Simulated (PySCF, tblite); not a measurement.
# C5H10: deprotonation, NMR shifts, part 3 of 3

tblite 0.8.0 and PySCF 2.14.0. Atoms count from 0. Earlier steps stand in the parts before.

## Step 13: Single point (C5H9−): wB97X-D3(BJ)/ma-def2-SVP in diethylether

Geometry: PBE0-D3(BJ)/def2-SVP.

What the job is given:

```
{"job": {"kind": "sp", "xc": "wB97X", "basis": "ma-def2-SVP", "d3": "d3bj", "grid": 2, "solvent": "diethylether"}, "charge": -1, "multiplicity": 1}
C      0.415447     0.706020     0.939455
C      1.252138    -0.120615     0.005953
C      0.238979    -1.163134    -0.506495
C     -1.124518    -0.427442    -0.460193
C     -0.780738     0.977212     0.073226
H      0.923610     1.624835     1.303016
H      2.143902    -0.602439     0.458512
H      1.649185     0.415183    -0.925578
H      0.223260    -2.039837     0.162515
H      0.478226    -1.526958    -1.526697
H     -1.812048    -0.940123     0.233248
H     -1.614105    -0.400108    -1.455186
H     -0.597536     1.627673    -0.851931
H     -1.647914     1.446073     0.583552
```

What it wrote:

```text
final grid: 104392 points
cycle   1  E = -195.9291655809  dE = -2.015e-03  |g| = 3.214e-02  |ddm| = 1.454e+00
cycle   2  E = -195.9294204478  dE = -2.549e-04  |g| = 2.761e-02  |ddm| = 3.687e-01
cycle   3  E = -195.9296437020  dE = -2.233e-04  |g| = 4.244e-03  |ddm| = 1.482e-01
cycle   4  E = -195.9296800468  dE = -3.634e-05  |g| = 1.538e-03  |ddm| = 1.993e-01
cycle   5  E = -195.9296848833  dE = -4.836e-06  |g| = 5.507e-04  |ddm| = 7.727e-02
cycle   6  E = -195.9296854401  dE = -5.568e-07  |g| = 1.676e-04  |ddm| = 3.004e-02
cycle   7  E = -195.9296854692  dE = -2.915e-08  |g| = 6.457e-05  |ddm| = 5.498e-03
cycle   8  E = -195.9296854742  dE = -5.008e-09  |g| = 1.500e-05  |ddm| = 2.374e-03
converged SCF energy = -195.9296854742
```

Wall time 14 s (1 thread of Intel Xeon at 2.70GHz, shared host); peak memory 0.69 GiB.

## Step 14: Deprotonation: wB97X-D3(BJ)/ma-def2-SVP

This step combines the energies above: geometries from PBE0-D3(BJ)/def2-SVP, zero-point and thermal terms from PBE0-D3(BJ)/def2-SVP.

What the job is given:

```
{"job": {"kind": "ac", "geom": {"xc": "PBE0", "basis": "def2-SVP", "d3": "d3bj", "grid": 1}, "hess": 1, "level": {"xc": "wB97X", "basis": "ma-def2-SVP", "d3": "d3bj", "solvents": ["diethylether"]}}, "charge": 0, "multiplicity": 1}
C      0.441177     0.851711     0.843452
C      1.272644    -0.170593     0.063746
C      0.244519    -1.140668    -0.562345
C     -1.136656    -0.480712    -0.360229
C     -0.832711     0.971402     0.012348
H      0.191520     0.456719     1.843797
H      0.962696     1.809375     0.994615
H      2.016328    -0.683277     0.692231
H      1.835977     0.346170    -0.730253
H      0.281096    -2.133513    -0.088850
H      0.459117    -1.302241    -1.629790
H     -1.667539    -0.965701     0.475529
H     -1.788520    -0.571823    -1.242168
H     -0.626842     1.562696    -0.897317
H     -1.661262     1.467423     0.541001
```

Output (the driver's rows laid out field by field):

```text
deprotonation site by site, wB97X-D3(BJ)/ma-def2-SVP // PBE0-D3(BJ)/def2-SVP

row 1
  formula                 C5H9
  charge                  -1
  multiplicity            1
  smiles                  [CH-]1CCCC1
  kept                    yes
  pieces                  1
  point_group             Cs
  atom                    0
  element                 C
  electronic              1789.92
  enthalpy                1748.59
  free_energy             1719.73
  solution                diethylether 1532.98
  share_gas               1.0
  share_solution          diethylether 1.0
```

It took 15 min on 1 thread of Intel Xeon at 2.70GHz, shared host; peak memory 0.69 GiB.

Energy needed to remove a proton (kJ/mol, gas phase, 298 K for the thermal columns):

```
site      product  electronic  enthalpy  free energy
  C0  [CH-]1CCCC1      1789.9    1748.6       1719.7
```

Free energies in a continuum (kJ/mol, same sign; the bare proton is left unsolvated, so these are no solution acidities or basicities): diethylether: C0 1533.0.

## Step 15: NMR shifts: GIAO PBE0/pcSseg-1

The job, as its differences from that of step 14:

```diff
@@ -1,2 +1,2 @@
-{"job": {"kind": "ac", "geom": {"xc": "PBE0", "basis": "def2-SVP", "d3": "d3bj", "grid": 1}, "hess": 1, "level": {"xc": "wB97X", "basis": "ma-def2-SVP", "d3": "d3bj", "solvents": ["diethylether"]}}, "charge": 0, "multiplicity": 1}
+{"job": {"kind": "nmr", "xc": "PBE0", "basis": "pcSseg-1", "pop": false}, "charge": 0, "multiplicity": 1}
 C      0.441177     0.851711     0.843452
```

Method: GIAO PBE0/pcSseg-1 NMR shielding, non-relativistic, gas phase.

What it wrote:

```text
coarse grid: 11632 points
cycle   1  E = -196.2152801224  dE =  3.831e-01  |g| = 3.623e-01  |ddm| = 3.220e+00
cycle   2  E = -196.1989376593  dE =  1.634e-02  |g| = 4.558e-01  |ddm| = 7.128e-01
cycle   3  E = -196.2527147880  dE = -5.378e-02  |g| = 3.034e-02  |ddm| = 4.071e-01
cycle   4  E = -196.2528968230  dE = -1.820e-04  |g| = 4.844e-03  |ddm| = 3.098e-02
cycle   5  E = -196.2529022267  dE = -5.404e-06  |g| = 5.589e-04  |ddm| = 6.268e-03
final grid: 109760 points
cycle   6  E = -196.2848981147  dE = -2.702e-05  |g| = 8.015e-03  |ddm| = 2.465e-02
cycle   7  E = -196.2848872058  dE =  1.091e-05  |g| = 1.048e-02  |ddm| = 1.539e-02
cycle   8  E = -196.2849150253  dE = -2.782e-05  |g| = 3.106e-04  |ddm| = 8.655e-03
cycle   9  E = -196.2849150461  dE = -2.081e-08  |g| = 4.615e-05  |ddm| = 3.390e-04
cycle  10  E = -196.2849150465  dE = -3.611e-10  |g| = 2.030e-05  |ddm| = 6.327e-05
converged SCF energy = -196.2849150465

GIAO shielding tensors (ppm)
atom      isotropic    diamagn.    paramagn.     s11        s22        s33       span
  0 C      154.078     246.860     -92.782    132.401    161.322    168.511     36.110
  1 C      157.223     246.539     -89.316    131.588    166.700    173.381     41.792
  2 C      160.133     246.278     -86.146    132.293    171.893    176.212     43.919
  3 C      156.503     246.584     -90.081    131.487    165.258    172.764     41.277
  4 C      153.983     246.918     -92.935    132.669    161.657    167.623     34.954
  5 H       30.135      30.300      -0.164     25.663     27.736     37.007     11.343
  6 H       29.649      29.510       0.139     25.110     26.927     36.909     11.799
  7 H       29.620      29.429       0.191     24.898     27.295     36.668     11.770
  8 H       29.933      30.042      -0.109     24.770     27.968     37.061     12.291
  9 H       29.732      29.606       0.126     24.647     27.705     36.843     12.196
 10 H       29.757      29.662       0.095     24.609     27.775     36.887     12.278
 11 H       29.969      30.096      -0.128     24.890     27.949     37.067     12.177
 12 H       29.614      29.424       0.190     24.937     27.229     36.675     11.738
 13 H       30.152      30.317      -0.165     25.750     27.713     36.993     11.243
 14 H       29.659      29.525       0.134     25.125     26.899     36.951     11.825
```

It took 22 s on 1 thread of Intel Xeon at 2.70GHz, shared host; peak memory 0.66 GiB.

The references, computed at this level on geometries of the same kind, shield at (ppm): 1H TMS 31.27, 13C TMS 184.4. Their shielding less the atom's gives the shift. The references are single molecules in the gas phase. Atoms listed in one row are averaged.

```
                        atoms                       environment  σ (ppm)  δ (ppm)  δ scaled to CDCl3
           C0, C1, C2, C3, C4                 sp3 CH2 in a ring    156.4     28.0               26.7
H5, H6, H7, H8, H9 and 5 more  hydrogen on an sp3 CH2 in a ring    29.82     1.45               1.59
```

The scaled column applies a straight-line fit of computed shieldings to shifts measured in CDCl3 (root-mean-square error 0.21 ppm for H, 2.0 ppm for C).

Ring of atoms C0, C1, C2, C3, C4: NICS(0) -5.7, NICS(1) -4.1, NICS(1)zz -4.9 ppm (means of both faces).

## Step 16: NMR shifts (C5H9−): GIAO PBE0/pcSseg-1

What the job is given:

```
{"job": {"kind": "nmr", "xc": "PBE0", "basis": "pcSseg-1", "pop": false}, "charge": -1, "multiplicity": 1}
C      0.415447     0.706020     0.939455
C      1.252138    -0.120615     0.005953
C      0.238979    -1.163134    -0.506495
C     -1.124518    -0.427442    -0.460193
C     -0.780738     0.977212     0.073226
H      0.923610     1.624835     1.303016
H      2.143902    -0.602439     0.458512
H      1.649185     0.415183    -0.925578
H      0.223260    -2.039837     0.162515
H      0.478226    -1.526958    -1.526697
H     -1.812048    -0.940123     0.233248
H     -1.614105    -0.400108    -1.455186
H     -0.597536     1.627673    -0.851931
H     -1.647914     1.446073     0.583552
```

With the program's defaults for keys left out, this is: GIAO PBE0/pcSseg-1 NMR shielding, non-relativistic, gas phase.

What it wrote:

```text
coarse grid: 11016 points
cycle   1  E = -195.4280793990  dE =  4.917e-01  |g| = 6.708e-01  |ddm| = 3.221e+00
cycle   2  E = -194.9556356269  dE =  4.724e-01  |g| = 1.366e+00  |ddm| = 6.887e+00
cycle   3  E = -195.5600724746  dE = -6.044e-01  |g| = 1.830e-01  |ddm| = 6.281e+00
cycle   4  E = -195.5682912458  dE = -8.219e-03  |g| = 7.970e-02  |ddm| = 4.414e-01
cycle   5  E = -195.5698608775  dE = -1.570e-03  |g| = 1.391e-02  |ddm| = 1.076e-01
cycle   6  E = -195.5699072327  dE = -4.636e-05  |g| = 2.165e-03  |ddm| = 2.045e-02
cycle   7  E = -195.5699085316  dE = -1.299e-06  |g| = 6.250e-04  |ddm| = 6.372e-03
final grid: 104392 points
cycle   8  E = -195.6020741987  dE = -2.020e-05  |g| = 7.720e-03  |ddm| = 2.686e-02
cycle   9  E = -195.6020543816  dE =  1.982e-05  |g| = 1.170e-02  |ddm| = 2.977e-02
cycle  10  E = -195.6020905636  dE = -3.618e-05  |g| = 6.631e-04  |ddm| = 1.839e-02
cycle  11  E = -195.6020906593  dE = -9.579e-08  |g| = 2.971e-04  |ddm| = 1.740e-03
cycle  12  E = -195.6020906826  dE = -2.322e-08  |g| = 3.693e-05  |ddm| = 5.127e-04
cycle  13  E = -195.6020906830  dE = -4.392e-10  |g| = 8.780e-06  |ddm| = 1.561e-04
converged SCF energy = -195.6020906830

GIAO shielding tensors (ppm)
atom      isotropic    diamagn.    paramagn.     s11        s22        s33       span
  0 C      143.921     247.011    -103.090    113.626    139.864    178.272     64.646
  1 C      138.848     243.558    -104.709    111.669    132.225    172.651     60.982
  2 C      157.976     245.154     -87.178    136.399    163.454    174.076     37.677
  3 C      157.945     245.162     -87.217    136.426    163.337    174.072     37.646
  4 C      138.829     243.562    -104.733    111.650    132.186    172.650     61.000
  5 H       31.874      31.899      -0.025     25.917     32.002     37.703     11.786
  6 H       29.034      29.944      -0.911     25.331     26.356     35.413     10.082
  7 H       29.407      28.691       0.715     22.337     28.855     37.027     14.690
  8 H       30.515      30.203       0.313     25.083     28.215     38.247     13.164
  9 H       30.667      30.238       0.429     26.676     28.023     37.303     10.627
 10 H       30.515      30.207       0.307     25.087     28.208     38.249     13.162
 11 H       30.663      30.241       0.422     26.674     28.015     37.300     10.626
 12 H       29.409      28.692       0.717     22.346     28.859     37.023     14.677
 13 H       29.035      29.948      -0.914     25.331     26.355     35.418     10.087
```

Run time: 19 s. Hardware: 1 thread of Intel Xeon at 2.70GHz, shared host; peak memory 0.65 GiB.

Shifts follow as δ = σ(reference) − σ, with reference shieldings (ppm) from runs at the same level and on the same kind of geometry: 1H TMS 31.27, 13C TMS 184.4. The references are single molecules in the gas phase. Atoms listed in one row are averaged.

```
           atoms                       environment  σ (ppm)  δ (ppm)
          C1, C4                 sp3 CH2 in a ring    138.8     45.6
              C0                  carbanion centre    143.9     40.5
          C2, C3                 sp3 CH2 in a ring    158.0     26.4
H6, H7, H12, H13  hydrogen on an sp3 CH2 in a ring    29.22     2.05
H8, H9, H10, H11  hydrogen on an sp3 CH2 in a ring    30.59     0.68
              H5    hydrogen on a carbanion centre    31.87    -0.61
```

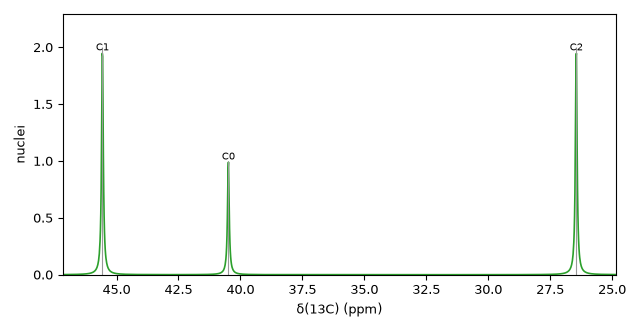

13C lines at the computed shifts, without couplings. Lines are broadened to a width of 0.08 ppm (Lorentzian).

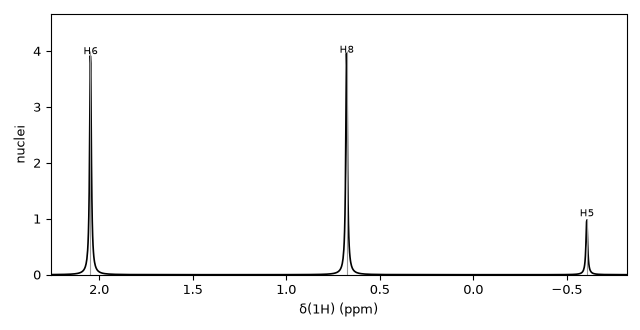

1H lines at the computed shifts, without couplings. Lines are broadened to a width of 0.01 ppm (Lorentzian).

Ring of atoms C0, C1, C2, C3, C4: NICS(0) -9.1, NICS(1) -7.3, NICS(1)zz -7.5 ppm (means of both faces).

## Step 17: Spectra of the species

What the job is given:

```
{"job": {"kind": "ac", "geom": {"xc": "PBE0", "basis": "def2-SVP", "d3": "d3bj", "grid": 1}, "hess": 1, "level": {"xc": "wB97X", "basis": "ma-def2-SVP", "d3": "d3bj", "solvents": ["diethylether"]}, "spectra": true}, "charge": 0, "multiplicity": 1}
C      0.441177     0.851711     0.843452
C      1.272644    -0.170593     0.063746
C      0.244519    -1.140668    -0.562345
C     -1.136656    -0.480712    -0.360229
C     -0.832711     0.971402     0.012348
H      0.191520     0.456719     1.843797
H      0.962696     1.809375     0.994615
H      2.016328    -0.683277     0.692231
H      1.835977     0.346170    -0.730253
H      0.281096    -2.133513    -0.088850
H      0.459117    -1.302241    -1.629790
H     -1.667539    -0.965701     0.475529
H     -1.788520    -0.571823    -1.242168
H     -0.626842     1.562696    -0.897317
H     -1.661262     1.467423     0.541001
```

What it wrote:

```text
nmr C1CCCC1 +0: GIAO PBE0/pcSseg-1 NMR shielding, non-relativistic, gas phase
nmr [CH-]1CCCC1 -1: GIAO PBE0/pcSseg-1 NMR shielding, non-relativistic, gas phase
```

It took 41 s on 1 thread of Intel Xeon at 2.70GHz, shared host; peak memory 0.65 GiB.

This step only lists the spectra that were run on the species above.

## Step 18: Outcome

The summary covers parts 1 to 3.

| quantity | value |
| --- | --- |
| strongest single infrared mode (GFN2-xTB) | 3006 cm⁻¹, 150 km/mol |
| zero-point energy (GFN2-xTB) | 87.4 kcal/mol |
| rotational constants (main isotopes) | 6.53, 6.52, 3.78 GHz |
| ΔH of deprotonation, C0 (wB97X-D3(BJ)/ma-def2-SVP) | 1748.6 kJ/mol |
| 13C shifts against TMS (PBE0/pcSseg-1, means over atoms taken as alike) | 28.0 ppm |
| 1H shifts against TMS (PBE0/pcSseg-1, means over atoms taken as alike) | 1.45 ppm |

In words: The lowest mode is slightly imaginary (16i cm⁻¹), a soft motion within the noise of the Hessian, so the minimum is not strictly shown. GFN2-xTB is a fitted tight-binding method: band positions and strengths are rough. Its intensities can rank the bands wrongly. Over 5 steps the energy fell by 0.032 eV; of the close pairs, C4–H13 changed most, 1.091 to 1.104 Å (PBE0/def2-SVP). The ΔH of deprotonation at C0 is 1748.6 kJ/mol at wB97X-D3(BJ)/ma-def2-SVP; zero-point and thermal terms move it by -41.3 kJ/mol from the electronic value. At PBE0/pcSseg-1: Shielding is most anisotropic at C0, C1, C2, C3, C4 (span 40 ppm, paramagnetic term -90 ppm).
